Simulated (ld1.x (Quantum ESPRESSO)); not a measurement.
# A PAW potential for Mn, from input to tests

Task: generate the file, and judge it by its errors in other configurations, its logarithmic derivatives, its ghosts and its cutoff.

The numbers are computed with ld1.x (Quantum ESPRESSO) 7.5 (LDA (PW92), scalar-relativistic, spin-unpolarised reference atom).

**1. Starting point**

The settings as typed:

```json
{
 "element": "manganese (Mn, Z = 25)",
 "type": "PAW",
 "frozen core": "[Ne]",
 "valence charge": "15",
 "reference configuration": "3s2 3p6 3d5 4s2 4p0",
 "partial waves": "3s (bound): rcut 1.25, rcutus 1.40 bohr; 4s (bound): rcut 1.25, rcutus 1.40 bohr; 3p (bound): rcut 1.25, rcutus 1.45 bohr; 4p (bound, empty): rcut 1.25, rcutus 1.45 bohr; 3d (bound): rcut 1.10, rcutus 1.25 bohr; 3d channel at 0.35 Ry: rcut 1.10, rcutus 1.25 bohr",
 "local potential": "all-electron potential smoothed inside 1.15 bohr (lloc = -1)",
 "core correction": "not asked for",
 "augmentation charge": "GAUSS, radius 1.00 bohr"
}
```

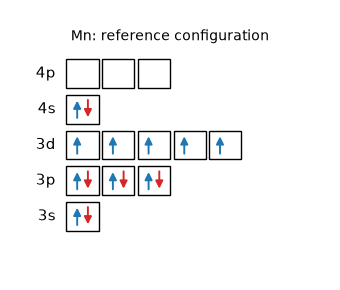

The outer shells as boxes. The arrows follow Hund's rule for the drawing; the calculation itself is spin-unpolarised.

The nodes and maxima of the atom's own shells, from an earlier all-electron run, set the scale for the radii.

All-electron outer shells of the reference configuration (LDA (PW92), scalar-relativistic, ld1.x):

| shell | level (eV) | outermost node (bohr) | outermost maximum (bohr) |
| --- | --- | --- | --- |
| 2s | -742.20 | 0.08 | 0.23 |
| 2p | -629.76 | – | 0.19 |
| 3s | -85.41 | 0.34 | 0.74 |
| 3p | -54.49 | 0.31 | 0.75 |
| 3d | -7.01 | – | 0.75 |
| 4s | -5.28 | 1.06 | 2.47 |
| 4p | -1.47 | 1.16 | 3.38 |

**2. Generating the potential**

File Mn.in:

```
 &input
   title='Mn', zed=25., rel=1, dft='PW', iswitch=3,
   config='[Ar] 3d5 4s2 4p0',
   nld=3, rlderiv=1.60, eminld=-8.0, emaxld=5.0, deld=0.04
 /
 &inputp
   pseudotype=3, lpaw=.true., tm=.true., lloc=-1, rcloc=1.15,
   nlcc=.false.,
   which_augfun='GAUSS', rmatch_augfun=1.00,
   file_pseudopw='Mn.UPF', file_wfcaegen='ae.wfc', file_wfcncgen='nc.wfc', file_beta='beta', file_chi='chi', file_wfcusgen='us.wfc'
 /
6
3S  1  0   2.00   0.00  1.25  1.40  0.0
4S  2  0   2.00   0.00  1.25  1.40  0.0
3P  2  1   6.00   0.00  1.25  1.45  0.0
4P  3  1   0.00   0.00  1.25  1.45  0.0
3D  3  2   5.00   0.00  1.10  1.25  0.0
3D  3  2   0.00   0.35  1.10  1.25  0.0
 &test
   configts(1)='3s2 3p6 3d5 4s2 4p0'
 /
```

Launch:

```bash
$ ld1.x < Mn.in > Mn.out
```

Output in Mn.out (without the banner and most projector matrices):

```text
     Program LD1 v.7.5
     --------------------------- All-electron run ----------------------------

     Mn
     scalar relativistic calculation

     atomic number is 25.00
     dft =PW   lsd =0 sic =0 latt =0  beta=0.20 tr2=1.0E-14
     Exchange-correlation= PW
                           (   1   4   0   0   0   0   0)
     mesh =1187 r(mesh) = 100.09544 a.u. xmin = -7.00 dx = 0.01250
     1 Ry =  13.60569312 eV, c = 137.03599908

     n l     nl                  e(Ry)          e(Ha)          e(eV)
     1 0     1S 1( 2.00)      -471.4646      -235.7323     -6414.6023
     2 0     2S 1( 2.00)       -54.5507       -27.2753      -742.1997
     2 1     2P 1( 6.00)       -46.2867       -23.1433      -629.7626
     3 0     3S 1( 2.00)        -6.2773        -3.1387       -85.4073
     3 1     3P 1( 6.00)        -4.0049        -2.0025       -54.4897
     3 2     3D 1( 5.00)        -0.5152        -0.2576        -7.0091
     4 0     4S 1( 2.00)        -0.3883        -0.1941        -5.2828
     4 1     4P 1( 0.00)        -0.1081        -0.0540        -1.4703

     final scf error:  1.7E-15 reached in  31 iterations

     Etot =   -2312.282994 Ry,   -1156.141497 Ha,  -31460.212834 eV

     Ekin =    2336.655913 Ry,    1168.327956 Ha,   31791.823283 eV
     Encl =   -5524.265963 Ry,   -2762.132982 Ha,  -75161.467427 eV
     Eh   =     974.776183 Ry,     487.388092 Ha,   13262.505612 eV
     Exc  =     -99.449127 Ry,     -49.724563 Ha,   -1353.074302 eV

     normalization and overlap integrals

     s(1S/1S) =  1.000000  <r> =   0.0610  <r2> =    0.0050  r(max) =   0.0400
     s(2S/2S) =  1.000000  <r> =   0.2801  <r2> =    0.0927  r(max) =   0.2331
     s(2P/2P) =  1.000000  <r> =   0.2474  <r2> =    0.0753  r(max) =   0.1885
     s(3S/3S) =  1.000000  <r> =   0.8532  <r2> =    0.8413  r(max) =   0.7361
     s(3P/3P) =  1.000000  <r> =   0.9054  <r2> =    0.9685  r(max) =   0.7547
     s(3D/3D) =  1.000000  <r> =   1.2224  <r2> =    2.0235  r(max) =   0.7547
     s(4S/4S) =  1.000000  <r> =   3.0688  <r2> =   10.9442  r(max) =   2.4747
     s(4P/4P) =  1.000000  <r> =   4.4068  <r2> =   23.2062  r(max) =   3.3825

     ------------------------ End of All-electron run ------------------------

     --------------------- Generating PAW atomic setup --------------------

      Generating local potential from pseudized AE potential:
      Matching radius rcloc =   1.1500

      Local pseudo, rcloc= 1.140 Estimated cut-off energy=    19.01 Ry

      Computing core charge for PAW:

       r > 0.42 : true rho core
       r < 0.42 : rho core = a sin(br)/r    a=  40.11  b=   6.30

      Integrated core pseudo-charge :   3.59
      Wfc-us  3S rcutus= 1.393  Estimated cut-off energy=    27.80 Ry
      Wfc-us  4S rcutus= 1.393  Estimated cut-off energy=    56.60 Ry
      Wfc-us  3P rcutus= 1.464  Estimated cut-off energy=    39.17 Ry
      Wfc-us  4P rcutus= 1.464  Estimated cut-off energy=    72.90 Ry
      Wfc-us  3D rcutus= 1.260  Estimated cut-off energy=    71.96 Ry
      Wfc-us  3D rcutus= 1.260  Estimated cut-off energy=    76.61 Ry

     Required augmentation: GAUSS   radius:    1.000000
     Message from routine us2paw:
     GAUSS augmentation functions are ususally harder than BESSEL; use BESSEL instead unless you have discontinuity in local potential

     Estimated PAW energy = -281.456147 Ryd

     The PAW screened D coefficients
     7.62306     3.78095     0.00000     0.00000     0.00000     0.00000
     3.78095     1.47749     0.00000     0.00000     0.00000     0.00000
     0.00000     0.00000    -1.14091     0.34464     0.00000     0.00000
     0.00000     0.00000     0.34464     0.03398     0.00000     0.00000
     0.00000     0.00000     0.00000     0.00000    -1.37698    -0.86955
     0.00000     0.00000     0.00000     0.00000    -0.86955    -0.54091

     The PAW descreened D coefficients (US)
     2.33740    -0.20978     0.00000     0.00000     0.00000     0.00000
    -0.20978    -0.56378     0.00000     0.00000     0.00000     0.00000
     0.00000     0.00000     4.67529    -0.56123     0.00000     0.00000
     0.00000     0.00000    -0.56123    -0.71662     0.00000     0.00000
     0.00000     0.00000     0.00000     0.00000     3.30213     2.39313
     0.00000     0.00000     0.00000     0.00000     2.39313     1.73068

     ------------------- End of pseudopotential generation -------------------

     [... the all-electron block is printed once more ...]


     Computing logarithmic derivative in   1.60784
     Computing logarithmic derivative in   1.60784
     Computing the partial wave expansion
     R is outside the sphere for l=    0 j= 0.00
     R is outside the sphere for l=    0 j= 0.00
     R is outside the sphere for l=    1 j= 0.00
     R is outside the sphere for l=    1 j= 0.00
     R is outside the sphere for l=    2 j= 0.00
     R is outside the sphere for l=    2 j= 0.00

     ---------------------- Testing the pseudopotential ----------------------

     Mn
     scalar relativistic calculation

     atomic number is 25.00   valence charge is 15.00
     dft = SLA  PW   NOGX NOGC   lsd =0 sic =0 latt =0  beta=0.20 tr2=1.0E-14
     mesh =1187 r(mesh) = 100.09544 xmin = -7.00 dx = 0.01250

     n l     nl             e AE (Ry)        e PS (Ry)    De AE-PS (Ry)
     1 0     3S   1( 2.00)       -6.27732       -6.27728       -0.00004
     2 1     3P   1( 6.00)       -4.00492       -4.00489       -0.00004
     3 2     3D   1( 5.00)       -0.51516       -0.51514       -0.00002
     2 0     4S   1( 2.00)       -0.38828       -0.38827       -0.00001
     3 1     4P   1( 0.00)       -0.10807       -0.10806       -0.00000

     eps = 1.3E-15  iter = 10

     Etot =   -2312.282994 Ry,   -1156.141497 Ha,  -31460.212834 eV
     Etotps =  -281.456143 Ry,    -140.728072 Ha,   -3829.405911 eV

     Ekin =     238.738339 Ry,     119.369170 Ha,    3248.200584 eV
     Encl =    -595.902335 Ry,    -297.951168 Ha,   -8107.664305 eV
     Ehrt =     175.157082 Ry,      87.578541 Ha,    2383.133509 eV
     Ecxc =     -99.449230 Ry,     -49.724615 Ha,   -1353.075699 eV

     ---------------------- End of pseudopotential test ----------------------
```

Run time: 3.3 s. Hardware: 1 thread of Intel Xeon Platinum 8488C, shared host. This counts the later configuration tests of the new file too.

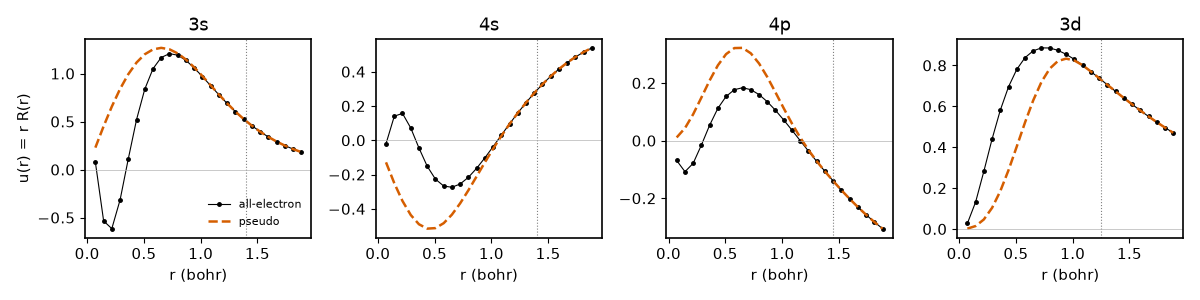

All-electron and pseudo partial waves (3s, 4s, 4p, 3d), with the matching radii dotted. The curves join 26 sampled radii, too few to resolve the innermost nodes.

**3. Testing the new file in other configurations**

File Mn.test.in:

```
 &input
   title='Mn', zed=25., rel=1, dft='PW', iswitch=2,
   config='[Ar] 3d5 4s2 4p0'
 /
 &test
   file_pseudo='Mn.UPF', nconf=10,
   configts(1)='3s2 3p6 3d5 4s2 4p0',
   configts(2)='3s2 3p6 3d5 4s1 4p0',
   configts(3)='3s2 3p6 3d5 4s0 4p0',
   configts(4)='3s2 3p6 3d4 4s0 4p0',
   configts(5)='3s2 3p6 3d5 4s1.5 4p0',
   configts(6)='3s2 3p6 3d4 4s2 4p0',
   configts(7)='3s1 3p6 3d5 4s2 4p0',
   configts(8)='3s2 3p6 3d6 4s0 4p0',
   configts(9)='3s2 3p6 3d5 4s2 4p0', lsdts(9)=1,
   configts(10)='3s2 3p6 3d5 4s1 4p0', lsdts(10)=1
 /
```

Launch:

```bash
$ ld1.x < Mn.test.in > Mn.test.out
```

Mn.test.out, the pseudopotential blocks:

```text
     ---------------------- Testing the pseudopotential ----------------------

     Mn
     scalar relativistic calculation

     atomic number is 25.00   valence charge is 15.00
     dft =SLA  PW   NOGX NOGC   lsd =0 sic =0 latt =0  beta=0.20 tr2=1.0E-14
     mesh =1187 r(mesh) = 100.09544 xmin = -7.00 dx = 0.01250

     n l     nl             e AE (Ry)        e PS (Ry)    De AE-PS (Ry)
     1 0     3S   1( 2.00)       -6.27732       -6.27728       -0.00004
     2 1     3P   1( 6.00)       -4.00492       -4.00489       -0.00004
     3 2     3D   1( 5.00)       -0.51516       -0.51514       -0.00002
     2 0     4S   1( 2.00)       -0.38828       -0.38827       -0.00001
     3 1     4P   1( 0.00)       -0.10807       -0.10806       -0.00000

     eps = 1.4E-15  iter = 10

     Etot =   -2312.282994 Ry,   -1156.141497 Ha,  -31460.212834 eV
     Etotps =  -281.456143 Ry,    -140.728072 Ha,   -3829.405911 eV

     Ekin =     238.738340 Ry,     119.369170 Ha,    3248.200586 eV
     Encl =    -595.902335 Ry,    -297.951168 Ha,   -8107.664308 eV
     Ehrt =     175.157082 Ry,      87.578541 Ha,    2383.133509 eV
     Ecxc =     -99.449230 Ry,     -49.724615 Ha,   -1353.075699 eV

     ---------------------- End of pseudopotential test ----------------------

     ---------------------- Testing the pseudopotential ----------------------

     Mn
     [...]
     n l     nl             e AE (Ry)        e PS (Ry)    De AE-PS (Ry)
     1 0     3S   1( 2.00)       -6.88757       -6.88842        0.00085
     2 1     3P   1( 6.00)       -4.61578       -4.61631        0.00053
     3 2     3D   1( 5.00)       -1.11826       -1.11866        0.00040
     2 0     4S   1( 1.00)       -0.89400       -0.89393       -0.00007
     3 1     4P   1( 0.00)       -0.54310       -0.54323        0.00012

     eps = 2.7E-15  iter = 18

     Etot =   -2311.647476 Ry,   -1155.823738 Ha,  -31451.566162 eV
     Etotps =  -280.820601 Ry,    -140.410301 Ha,   -3820.758924 eV
     dEtot_ae =       0.635519 Ry
     dEtot_ps =       0.635542 Ry,   Delta E=      -0.000023 Ry

     [...]
     ---------------------- End of pseudopotential test ----------------------

     ---------------------- Testing the pseudopotential ----------------------

     Mn
     [...]
     n l     nl             e AE (Ry)        e PS (Ry)    De AE-PS (Ry)
     1 0     3S   1( 2.00)       -7.59333       -7.59545        0.00212
     2 1     3P   1( 6.00)       -5.32158       -5.32296        0.00137
     3 2     3D   1( 5.00)       -1.80966       -1.81073        0.00107
     2 0     4S   1( 0.00)       -1.43895       -1.43875       -0.00020
     3 1     4P   1( 0.00)       -1.02183       -1.02250        0.00067

     eps = 8.9E-15  iter = 17

     Etot =   -2310.481058 Ry,   -1155.240529 Ha,  -31435.696246 eV
     Etotps =  -279.654201 Ry,    -139.827100 Ha,   -3804.889234 eV
     dEtot_ae =       1.801936 Ry
     dEtot_ps =       1.801943 Ry,   Delta E=      -0.000007 Ry

     [...]
     ---------------------- End of pseudopotential test ----------------------
```

7 tests gave no usable energy difference (3s2 3p6 3d4 4s0 4p0; 3s2 3p6 3d5 4s1.5 4p0; 3s2 3p6 3d4 4s2 4p0; 3s1 3p6 3d5 4s2 4p0; others); the test run stopped with "negative rho".

The tests as a table, with energies relative to 3s2 3p6 3d5 4s2 4p0. The frozen-core shift comes from a second all-electron run, not shown, with the core orbitals held at their reference shape; it is that run's ΔE less the relaxed one.

```tsv
valence configuration	charge	ΔE all-electron (eV)	error AE − PS (meV)	frozen-core shift (meV)
3s2 3p6 3d5 4s1 4p0	+1	8.647	-0.3	+0.8
3s2 3p6 3d5 4s0 4p0	+2	24.517	-0.1	+2.0
```

**4. Does it scatter like the atom?**

Taken from the files of the generation run. The phase is arctan(r·u′/u) with u = r·R, unwrapped, with energies in Ry. A pole is an energy at which the radial function vanishes at the test radius. The pseudo phase is shifted by a multiple of π to meet the all-electron one at the reference energy. Levels narrower than the energy grid can be missing from the poles. Left out: p, where the overlap operator is not positive , so their phases aren't trusted. The last column is the largest difference on the grid between −1 and +1 Ry.

```tsv
channel	radius (bohr)	reference (Ry)	poles AE	poles PS	window around the reference with phases within 0.05 rad (Ry)	largest difference near zero (rad)
s	1.61	-0.39	-5.75	-5.75	the whole range	0.000
d	1.61	-0.52	0.64	0.64	the whole range	0.000
```

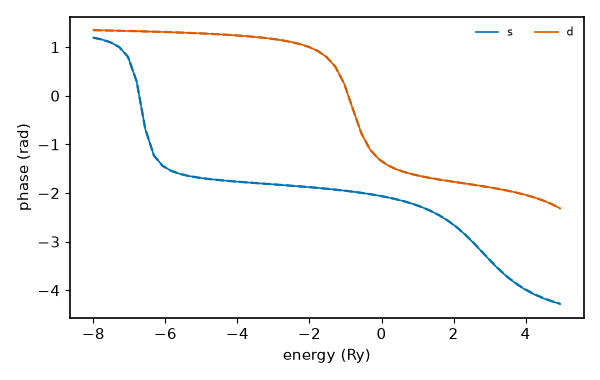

Phases by channel: all-electron solid, pseudo dashed.

**5. Cutoff and ghost test in a Bessel basis**

A separate test, outside the generator: the pseudo-atom's Hamiltonian at the reference potential is diagonalised in spherical Bessel functions j_l(qr) that vanish at 20 bohr, with q² up to the cutoff.

No cutoffs are read. The overlap operator is not positive in p (lowest eigenvalue -2.187), so the test is not defined there. The ghost test is not conclusive.

**6. What came out**

```
                                                quantity                                                 value
                                                 cutoffs                                        not determined
                                            bound ghosts                                        not determined
                            largest test error (AE − PS)  -0.3 meV, for 3s2 3p6 3d5 4s1 4p0 (7 tests unsolved)
largest phase difference near zero energy, channels read                                             0.000 rad
         lowest eigenvalue of the overlap (Bessel basis)                                            -2.187 (p)
```

The overlap operator is not positive definite in p, so a plane-wave run would break down once the basis is large enough. The worst unpolarised test, 3s2 3p6 3d5 4s1 4p0, is off by 0.3 meV on 8.6 eV; by total energies transferability rates as very good where solved. The test run broke off, so later configurations gave nothing; the verdict rests on few tests. No cutoffs are read. Ghosts could not be judged. Near zero energy the phases of the channels with partial waves that could be evaluated agree within 0.001 rad.
